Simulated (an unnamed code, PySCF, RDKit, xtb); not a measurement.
# CHAlNSe+: from the formula to a structure

Task: start from the formula CHAlNSe+ (charge +1), draw up candidate structures, narrow them down in stages, and characterise the one that lies lowest at 298.15 K.

The funnel: GFN2-xTB relaxations, single points with a density functional, relaxations at PBE0-D3(BJ)/def2-SVP, harmonic vibrations, and a last energy at a higher level. All values are calculated.

12 further runs of the same task are left out: 12 set aside as unsound or not needed.

## 1. Drawing up candidates

A program enumerates the bonding patterns with one Lewis structure each (two rings at most, one unusual centre or charged pair), with their diastereomers. O–O, O–halogen and N–halogen bonds and N–N–N chains are not drawn. That gives 72 candidates, of which 3 could not be built in three dimensions.

c013 [C+]1=[Se@@H]2=[N][Al]12; c062 [NH+]#C[Se][Al]; c067 [Al][NH+]=C=[Se] (triplet); c069 [NH+]1=[C]2[Se][Al]12; c073 [C-]#[N+][Se][AlH+]; c086 C1=[N][Al+][Se]1; c099 [Al][N+]#C[SeH] (triplet); c122 N#[Se]1=[C+][AlH]1; c180 [SeH][n+]1[c-][Al+]1; c187 [SeH][c]1[n][Al+]1; c208 N1=[C]2[Al+][Se@H]12; c224 [Al][Se@+]1C=N1 (triplet); c233 N#C[Se][AlH+]; c239 [NH-][Al+][C]#[Se+]; c264 [C-]1=[NH+][Se][Al+]1; c267 [AlH+][C]#[N+][Se-]; c272 [C]=[N+]1[AlH][Se]1; c300 [N]1=[C]2[SeH+][Al]12; c305 C#[N+][Se][Al] (triplet); c311 [C]1[N@@H+]2[Se][Al]12 (triplet); c340 [C]1[N@@H+]2[Se][Al]12; c347 C#[N+][Al+][Se-]; c357 [C]=[N+]1[AlH][Se]1 (triplet); c363 N=[c]1[Al+][se]1; c369 [Al+]1[C@@H]2[Se][N@]12; c375 N#[C][Al+][SeH]; c378 N1=[C]2[AlH][Se@+]12; c379 C#[Se]1=[N][Al+]1; c394 [Al][C@@H]1N=[Se+]1 (triplet); c410 [C-]#[N+][Al+][SeH]; c419 N#[Se]#[C][AlH+]; c482 [Se-][N+]1=[C+][AlH]1; c494 [Al][C]1=N[SeH+]1; c501 [AlH+][C]1=N[Se]1; c505 [AlH+][N]=C=[Se]; c518 [NH+]#[Se]#[C][Al]; c522 [Se]=[c]1[nH][Al+]1; c565 [Se-][n+]1[cH][Al+]1; c570 N#[Se]1=[CH][Al+]1; c573 [NH+]#[C][Al+][Se-]; and 29 more.

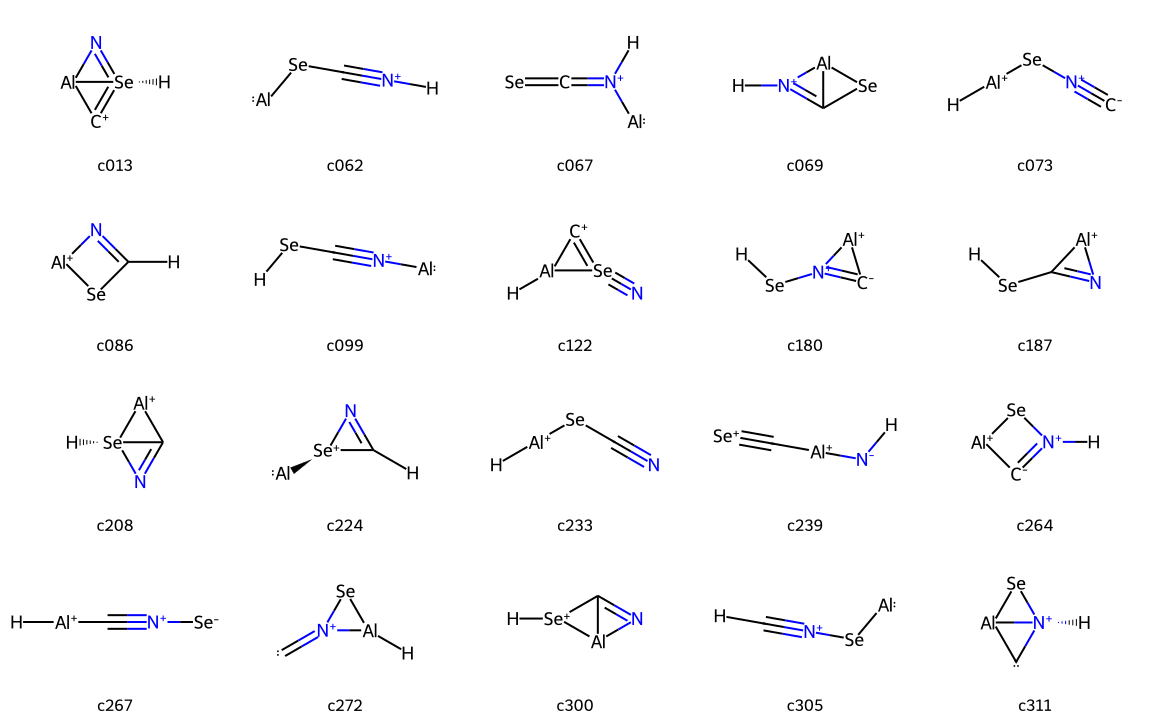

Structural formulas of the candidates (the first 20).

Candidates are built by distance geometry, with a force field where one applies, in up to four conformers (letters a to d). 6 starts with atoms placed at random are added, to find patterns that the rules miss.

## 2. Search with GFN2-xTB

All 93 starts are relaxed the same way. One of them, c482a (enumerated, embedded by distance geometry and UFF), in full:

Input file start.xyz:

```xyz
5
c482a
C     -1.331972     0.291865    -0.700780
Al    -1.821716    -1.336553    -0.794139
N     -2.282779     0.304694     0.186392
Se    -3.436885     1.133831     1.564356
H     -2.023566    -2.888735    -1.211336
```

Command:

```
xtb start.xyz --gfn 2 --opt --chrg 1
```

Standard output, shortened:

```text
* xtb version 6.7.1
[...]
          :  # basis functions                  29          :
[...]
          :  # electrons                        18          :
[...]
          :  Hamiltonian                  GFN2-xTB          :
[...]
          :  net charge                          1          :
          :  unpaired electrons                  0          :
[...]
   *** convergence criteria satisfied after 18 iterations ***
[...]
   *** GEOMETRY OPTIMIZATION CONVERGED AFTER 18 ITERATIONS ***
[...]
   *** convergence criteria satisfied after 3 iterations ***
[...]
         ::                     SUMMARY                     ::
         :::::::::::::::::::::::::::::::::::::::::::::::::::::
         :: total energy              -9.297373092932 Eh    ::
         :: gradient norm              0.001055243870 Eh/a0 ::
         :: HOMO-LUMO gap              0.968298916027 eV    ::
         ::.................................................::
         :: SCC energy                -9.402384217548 Eh    ::
         :: -> isotropic ES            0.119691348699 Eh    ::
         :: -> anisotropic ES         -0.010384412681 Eh    ::
         :: -> anisotropic XC         -0.008662526490 Eh    ::
         :: -> dispersion             -0.002999683804 Eh    ::
         :: repulsion energy           0.105011124616 Eh    ::
         :: add. restraining           0.000000000000 Eh    ::
         :: total charge               1.000000000005 e     ::
         :::::::::::::::::::::::::::::::::::::::::::::::::::::
[...]
         9        2.0000           -0.5582441             -15.1906 (HOMO)
        10                         -0.5226598             -14.2223 (LUMO)
[...]
          | TOTAL ENERGY               -9.297373092932 Eh   |
          | GRADIENT NORM               0.001055243870 Eh/α |
          | HOMO-LUMO GAP               0.968298916027 eV   |
           -------------------------------------------------
[...]
```

## 3. Distinct minima at GFN2-xTB

93 of the 93 relaxations converged; 33 ended on a minimum already found. 60 distinct structures remain, the lowest 22 here:

```tsv
label	start	SMILES after	spin	energy (kcal/mol)	note
c505a	drawn	[AlH+][N]=C=[Se]	singlet	0.0	
c800	random and drawn	[CH][N][Al][Se] ‡	singlet	0.6	
c832a	drawn	[CH][N][Al][Se] ‡	singlet	0.9	bonds changed
c573a	drawn	[NH][C][Al][Se] ‡	singlet	13.5	
c970a	drawn	[Al][NH+]=C=[Se]	singlet	18.9	
c410a	drawn	[C-]#[N+][Al+][SeH]	singlet	23.0	
c300a	drawn and random	[N]1[C]2[Se][AlH]12 ‡	singlet	23.6	bonds changed
c375a	drawn	N#[C][Al+][SeH]	singlet	27.1	
c627a	drawn	[Al][N+]#C[SeH]	singlet	27.7	bonds changed
c233a	drawn	[N][C]1[AlH][Se]1 ‡	singlet	28.1	bonds changed
c305a	drawn	[CH][N][Al][Se] ‡	triplet	29.0	bonds changed
c187a	drawn	[Al][N+]#C[SeH]	singlet	29.0	bonds changed
c305b	drawn	[CH][N][Al][Se] ‡	triplet	29.5	bonds changed
c086a	drawn	[CH]1[N][Al][Se]1 ‡	singlet	31.7	
c491	random and drawn	[AlH][C][N][Se] ‡	singlet	31.7	
c565a	drawn	[CH]1[N][Se][Al]1 ‡	singlet	33.5	bonds changed
c363a	drawn	[NH+]#C[Se][Al]	singlet	33.6	bonds changed
c959a	drawn	[Al][CH]=[N+]=[Se]	singlet	38.7	
c712a	drawn	C#[N+][Se][Al]	singlet	38.7	
c781a	drawn	[Al][N][CH][Se] ‡	singlet	39.5	bonds changed
c311a	drawn	[NH][C][Al][Se] ‡	triplet	42.7	bonds changed
c073a	drawn	[C]=[N+]1[AlH][Se]1	singlet	46.2	bonds changed
```

‡ marks the bonded skeleton alone, with all bonds drawn single: no Lewis structure was assigned that passes a check against the bond lengths.

GFN2-xTB has no spin polarisation, so it can't rank spin states and is rough for open shells.

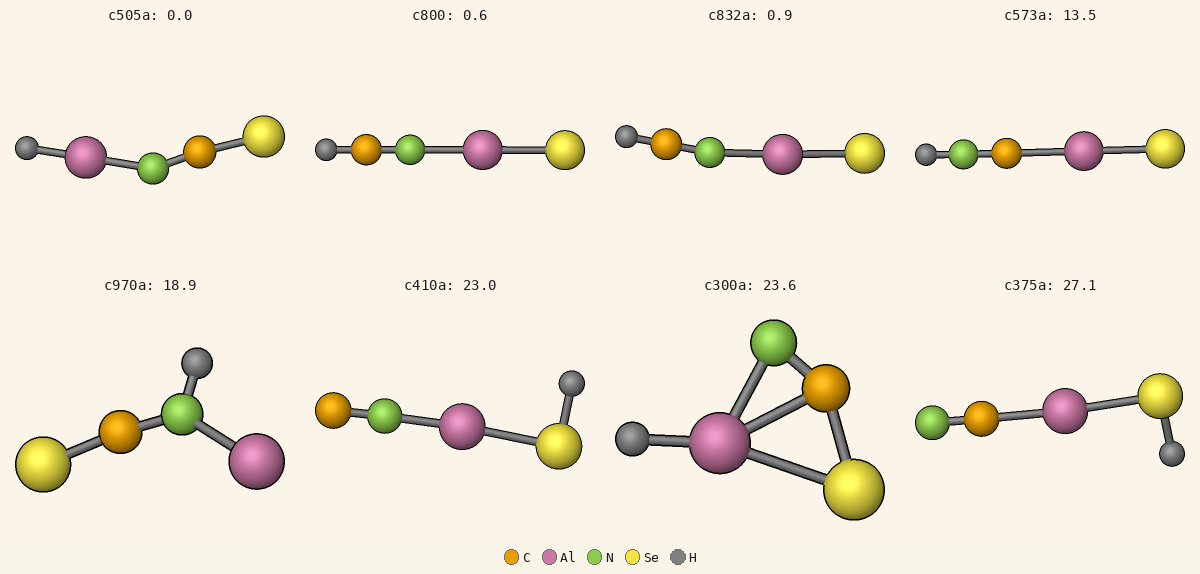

The 8 lowest minima that did not fall apart, with their GFN2-xTB energies in kcal/mol.

## 4. Single points on the low minima

A choice of the minima (the low ones first, few conformers of a pattern, up to a cap) and the lowest that fell apart get a single point at r2SCAN-D4/def2-SVP on the tight-binding geometry, and one at HF/STO-3G for comparison. The lowest singlets are also tried as triplets at the same geometry (label ending in t). Within 40 kcal/mol but not screened, among others: c363a, c959a, c712a, c781a. The first, c505a:

Input file input.yaml:

```yaml
basis:
  gaussian:
    orbitals: def2-SVP
crystal:
  periodic: [false, false, false]
  atoms:
    - {symbol: C, position_ang: [-1.884327, 0.509684, 0.677197]}
    - {symbol: Al, position_ang: [-2.398608, -1.676375, -1.129979]}
    - {symbol: N, position_ang: [-1.738486, -0.521633, -0.004164]}
    - {symbol: Se, position_ang: [-1.902296, 1.850029, 1.647509]}
    - {symbol: H, position_ang: [-2.967193, -2.696878, -2.110049]}
total_charge: 1
hamiltonian:
  xc: r2scan
  dispersion: d4
scf:
  lower_state_search: off
output:
  orbitals: {seedname: orbitals}
```

Command:

```
dft run input.yaml --threads 1 --pin off --max-ram 2610MiB --events-out events.jsonl --progress --plain --runs-dir runs
```

Standard output, shortened:

```text
Warning: RAYON_NUM_THREADS=1 ignored (pool sized by the plan → 1); use --threads N
Functional definition: r2SCAN
  name "r2SCAN"
[...]
927 factors; their error is unknown
[...]
mean field -74467.67744642 eV, -2736.6366701514 hartree, gradient 5.4e-6 eV, S^2 0.000000; 0 other end points of the search recorded, 0 dependent functions left out
reference -74467.67745717 eV, -2736.6366705462 hartree; 30, 30 occupied and 53, 53 virtual orbitals, 927 factors
Total energy: -74467.70468900 eV, -2736.6376712975 hartree
Checks for a lower state left out: stability, starts, cluster_reference, orbital_swaps, neighbouring_geometries, increment
```

It took 1.2 s on 1 thread of Intel Xeon 6975P-C (Granite Rapids), shared host.

Relative energies in kcal/mol, each column from its lowest structure that stays in one piece:

```tsv
label	SMILES	spin	GFN2-xTB	HF/STO-3G	r2SCAN-D4/def2-SVP
c800	[CH][N][Al][Se] ‡	singlet	0.6	28.6	0.0
c832a	[CH][N][Al][Se] ‡	singlet	0.9	29.0	0.4
c970a	[Al][NH+]=C=[Se]	singlet	18.9	11.6	1.3
c505a	[AlH+][N]=C=[Se]	singlet	0.0	18.3	1.9
c187a	[Al][N+]#C[SeH]	singlet	29.0	0.0	6.0
c627a	[Al][N+]#C[SeH]	singlet	27.7	0.4	6.1
c410a	[C-]#[N+][Al+][SeH]	singlet	23.0	5.8	7.7
c375a	N#[C][Al+][SeH]	singlet	27.1	10.7	10.6
c573a	[NH][C][Al][Se] ‡	singlet	13.5	45.9	10.6
c300a	[N]1[C]2[Se][AlH]12 ‡	singlet	23.6	33.4	18.7
c305b	[CH][N][Al][Se] ‡	triplet	29.5	20.9	22.5
c233a	[N][C]1[AlH][Se]1 ‡	singlet	28.1	28.6	25.4
c086a	[CH]1[N][Al][Se]1 ‡	singlet	31.7	47.7	26.8
c305a	[CH][N][Al][Se] ‡	triplet	29.0	27.4	26.9
c565a	[CH]1[N][Se][Al]1 ‡	singlet	33.5	61.6	30.4
c491	[AlH][C][N][Se] ‡	singlet	31.7	79.6	48.5
c970at	[Al][NH+]=C=[Se]	triplet	–	–	58.6
```

‡ marks the bonded skeleton alone, with all bonds drawn single: no Lewis structure was assigned that passes a check against the bond lengths.

Measured from c800, GFN2-xTB misplaces c187a by 22 kcal/mol against r2SCAN-D4/def2-SVP, so minima dropped on its energies alone could hide the lowest isomer.

## 5. Relaxing the best candidates

6 candidates are relaxed at PBE0-D3(BJ)/def2-SVP (chosen among the lowest in one piece). The first, c800:

Input file input.yaml:

```yaml
crystal:
  periodic: [false, false, false]
  atoms:
    - {symbol: C, position_ang: [-1.042818, -1.958014, 0.222201]}
    - {symbol: Al, position_ang: [0.651806, 0.551453, 0.880806]}
    - {symbol: N, position_ang: [-0.404327, -1.015530, 0.472167]}
    - {symbol: Se, position_ang: [1.850284, 2.325805, 1.345172]}
    - {symbol: H, position_ang: [-1.622755, -2.824424, -0.006576]}
basis:
  gaussian: {orbitals: def2-SVP}
total_charge: 1
hamiltonian: {xc: {name: PBE0}, dispersion: d3bj}
scf: {lower_state_search: off}
relax: {f_tol: 0.003}
```

Command:

```
dft run input.yaml --threads 1 --pin off --max-ram 2610MiB --events-out events.jsonl --progress --plain --runs-dir runs
```

Standard output, shortened:

```text
Warning: RAYON_NUM_THREADS=1 ignored (pool sized by the plan → 1); use --threads N
[...]
Functional definition: PBE0
  name "PBE0"
[...]
871 factors; integrals over basis functions are off by at most 3.6e-4 eV
[...]
mean field -74456.17646212 eV, -2736.2140167737 hartree, gradient 5.0e-6 eV, S^2 0.000000; 0 other end points of the search recorded, 0 dependent functions left out
[...]
Atom 1 at     0.652408     0.551536     0.880981 Å, force    -0.000025    -0.000069    -0.000083 eV/Å
Atom 2 at    -0.389422    -0.992869     0.475758 Å, force     0.000018     0.000013    -0.000068 eV/Å
Atom 3 at     1.801758     2.254860     1.327285 Å, force     0.000001     0.000056     0.000089 eV/Å
Atom 4 at    -1.614876    -2.809875    -0.001410 Å, force    -0.000011     0.000136     0.000126 eV/Å
Dipole moment:    -1.559622    -2.311738    -0.606216 e Å
Checks for a lower state left out: stability, starts, cluster_reference, orbital_swaps, neighbouring_geometries, increment
```

It took 8.7 s on 1 thread of Intel Xeon 6975P-C (Granite Rapids), shared host.

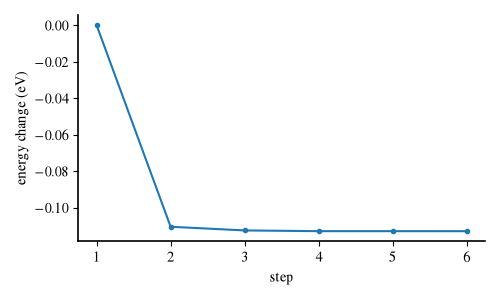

Energy along the run, all evaluated steps.

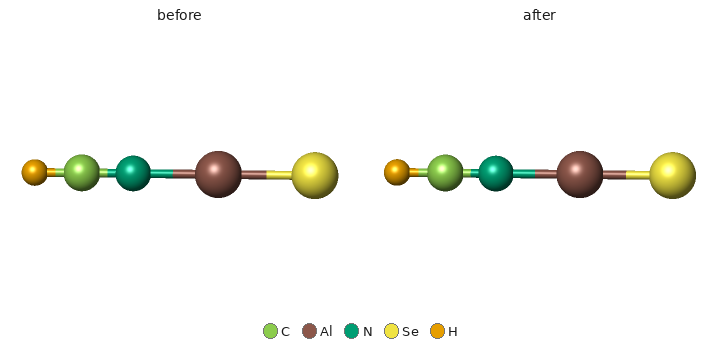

Before and after, at one scale.

After the run. Bond lengths: C1–N3 1.150 Å, Al2–N3 1.907 Å, Al2–Se4 2.103 Å, C1–H5 1.093 Å. Angles: C1–N3–Al2 180.0°, N3–Al2–Se4 180.0°, N3–C1–H5 180.0°.

## 6. The relaxed candidates

```tsv
label	spin	r2SCAN-D4/def2-SVP (kcal/mol)	PBE0-D3(BJ)/def2-SVP, relaxed (kcal/mol)	time	note
c970a	singlet	1.3	0.0	14 s	
c187a	singlet	6.0	1.0	14 s	
c627a	singlet	6.1	1.0	14 s	same minimum as c187a
c832a	singlet	0.4	3.7	10 s	same minimum as c800
c800	singlet	0.0	3.7	8.7 s	
c505a	singlet	1.9	5.2	12 s
```

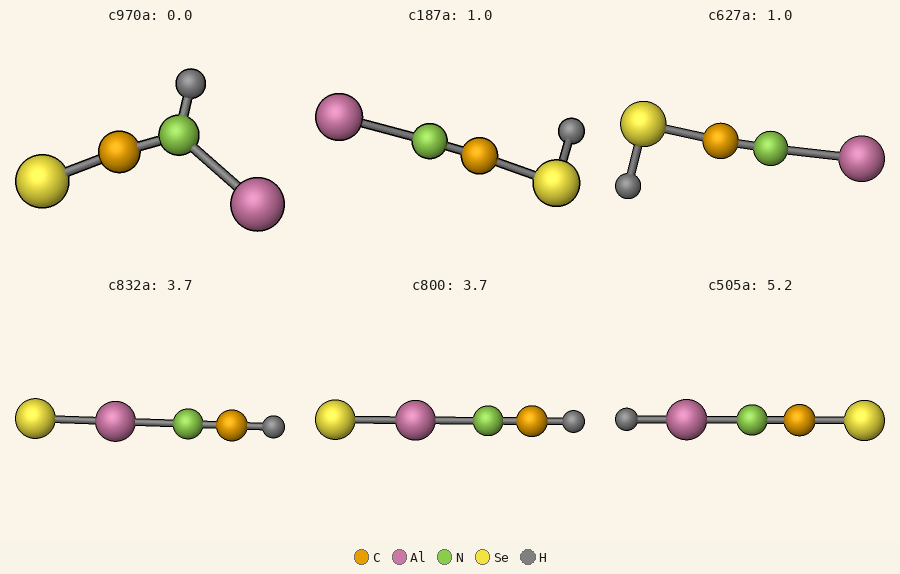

The relaxed structures, with energies at PBE0-D3(BJ)/def2-SVP in kcal/mol.

## 7. Harmonic analysis of the finalists

The lowest few in one piece go on as finalists. Harmonic vibrations at PBE0-D3(BJ)/def2-SVP test each finalist and give the zero-point energy and the thermal terms. The first, c970a:

Input file input.yaml:

```yaml
basis:
  gaussian: {orbitals: def2-SVP}
crystal:
  periodic: [false, false, false]
  atoms:
    - {symbol: C, position_ang: [-1.946743, 0.054726, 0.325798]}
    - {symbol: Al, position_ang: [-3.104706, -2.574302, -0.663469]}
    - {symbol: N, position_ang: [-2.181115, -0.653375, -0.684346]}
    - {symbol: Se, position_ang: [-1.696147, 0.885933, 1.746557]}
    - {symbol: H, position_ang: [-1.903716, -0.272341, -1.598188]}
hamiltonian: {xc: {name: PBE0}, dispersion: d3bj}
phonons: {}
total_charge: 1
scf: {lower_state_search: "off"}
```

Command:

```
dft run input.yaml --threads 1 --pin off --max-ram 2610MiB --events-out events.jsonl --progress --plain --runs-dir runs
```

Standard output, shortened:

```text
Warning: RAYON_NUM_THREADS=1 ignored (pool sized by the plan → 1); use --threads N
[... 2 set-up lines as earlier in the session ...]
[...]
877 factors; integrals over basis functions are off by at most 3.8e-4 eV
[...]
mean field -74456.41809064 eV, -2736.2228964582 hartree, gradient 3.9e-6 eV, S^2 0.000000; 0 other end points of the search recorded, 0 dependent functions left out
[...]
Atom 3 at    -1.696147     0.885933     1.746557 Å, force     0.000299     0.000460     0.000901 eV/Å
Atom 4 at    -1.903716    -0.272341    -1.598188 Å, force     0.000393     0.000316     0.000691 eV/Å
Dipole moment:    -0.336698    -0.903492    -0.929261 e Å
Vibrations: 82.75 299.37 387.39 483.78 489.38 748.58 1101.08 1856.15 3487.57 cm⁻¹, zero-point energy 0.553964 eV
Checks for a lower state left out: stability, starts, cluster_reference, orbital_swaps, neighbouring_geometries, increment
```

Wall time 37 s (1 thread of Intel Xeon 6975P-C (Granite Rapids), shared host).

## 8. Thermal terms of the finalists

At 298.15 K and 1 atm, ideal gas, rigid rotor and harmonic oscillator:

```tsv
label	SMILES	spin	point group	lowest mode (cm⁻¹)	zero-point (kcal/mol)	G − E (kcal/mol)
c970a	[Al][NH+]=C=[Se]	singlet	Cs	83	12.8	-6.0
c187a	[Al][N+]#C[SeH]	singlet	Cs	64	10.5	-8.7
c800	[CH][N][Al][Se] ‡	singlet	C∞v	68	12.8	-5.1
c505a	[AlH+][N]=C=[Se]	singlet	C∞v	122	10.9	-6.2
```

‡ marks the bonded skeleton alone, with all bonds drawn single: no Lewis structure was assigned that passes a check against the bond lengths.

## 9. Energies at the top level

Single points at CCSD(T)/def2-TZVP on the refined geometries decide the order.

c970a, CCSD(T)/def2-TZVP:

Input file input.yaml:

```yaml
crystal:
  periodic: [false, false, false]
  atoms:
    - {symbol: C, position_ang: [-1.946743, 0.054726, 0.325798]}
    - {symbol: Al, position_ang: [-3.104706, -2.574302, -0.663469]}
    - {symbol: "N", position_ang: [-2.181115, -0.653375, -0.684346]}
    - {symbol: Se, position_ang: [-1.696147, 0.885933, 1.746557]}
    - {symbol: H, position_ang: [-1.903716, -0.272341, -1.598188]}
basis:
  gaussian: {orbitals: def2-TZVP}
total_charge: 1
correlation: {method: ccsd_t, frozen_orbitals: {"N": 1, Se: 9, C: 1, Al: 5, H: 0}}
```

Command:

```
dft run input.yaml --threads 1 --pin off --max-ram 2610MiB --events-out events.jsonl --progress --plain --runs-dir runs
```

Standard output, shortened:

```text
Warning: RAYON_NUM_THREADS=1 ignored (pool sized by the plan → 1); use --threads N
Functional definition: HF
  name "HF"
[...]
1000 factors; integrals over basis functions are off by at most 8.9e-4 eV
[...]
mean field -74408.16354390 eV, -2734.4495745737 hartree, gradient 2.2e-6 eV, S^2 0.000000; 0 other end points of the search recorded, 0 dependent functions left out; unrestricted orbitals would lower it
16 core orbitals not correlated: weight in the atoms' cores, before any rotation towards them, 1.000 or more for the frozen orbitals, at most 0.000 for the correlated occupied ones
reference -74408.16354390 eV, -2734.4495745737 hartree; 14, 14 occupied and 123, 123 virtual orbitals, 1000 factors
second order -17.92632666 eV of doubles, -0.00000000 eV of singles
cycle   1  -17.32515714 eV  change    6.0e-1 eV  update   1.4e-1
[...]
cycle  10  -18.13105981 eV  change   -1.8e-5 eV  update   2.8e-5
perturbative correction -0.96573590 eV, -0.0354901398 hartree
Total energy: -74427.26033962 eV, -2735.1513688720 hartree
```

Run time: 20 s. Hardware: 1 thread of Intel Xeon 6975P-C (Granite Rapids), shared host; peak memory 1 GiB.

## 10. c187a at CCSD(T)/def2-TZVP

Input file input.yaml:

```yaml
crystal:
  periodic: [false, false, false]
  atoms:
    - symbol: C
      position_ang: [-2.352080, -0.318636, -0.233500]
    - symbol: Al
      position_ang: [-0.566131, -0.249006, 2.501645]
    - symbol: N
      position_ang: [-1.706289, -0.313834, 0.734952]
    - symbol: Se
      position_ang: [-3.409468, -0.218257, -1.709754]
    - symbol: H
      position_ang: [-2.873854, -1.501776, -2.208462]
basis:
  gaussian:
    orbitals: def2-TZVP
total_charge: 1
correlation:
  method: ccsd_t
  frozen_orbitals: {"N": 1, Se: 9, C: 1, Al: 5, H: 0}
```

Command:

```
dft run input.yaml --threads 1 --pin off --max-ram 2610MiB --events-out events.jsonl --progress --plain --runs-dir runs
```

Standard output, shortened:

```text
Warning: RAYON_NUM_THREADS=1 ignored (pool sized by the plan → 1); use --threads N
[... 2 set-up lines as earlier in the session ...]
[...]
1001 factors; integrals over basis functions are off by at most 8.6e-4 eV
[...]
mean field -74408.71260891 eV, -2734.4697523406 hartree, gradient 1.5e-6 eV, S^2 0.000000; 0 other end points of the search recorded, 0 dependent functions left out
16 core orbitals not correlated: weight in the atoms' cores, before any rotation towards them, 1.000 or more for the frozen orbitals, at most 0.000 for the correlated occupied ones
reference -74408.71260891 eV, -2734.4697523406 hartree; 14, 14 occupied and 123, 123 virtual orbitals, 1001 factors
second order -17.45598063 eV of doubles, -0.00000000 eV of singles
cycle   1  -17.13024103 eV  change    3.3e-1 eV  update   1.2e-1
[...]
cycle   9  -17.89569656 eV  change   -1.3e-5 eV  update   3.2e-5
perturbative correction -0.85254811 eV, -0.0313305651 hartree
Total energy: -74427.46085358 eV, -2735.1587376242 hartree
```

It took 19 s on 1 thread of Intel Xeon 6975P-C (Granite Rapids), shared host; peak memory 1 GiB.

For c970a the log finds that unrestricted Hartree-Fock orbitals lie lower, a sign to watch the closed-shell reference there.

(Part 1 of 2 ends here.)
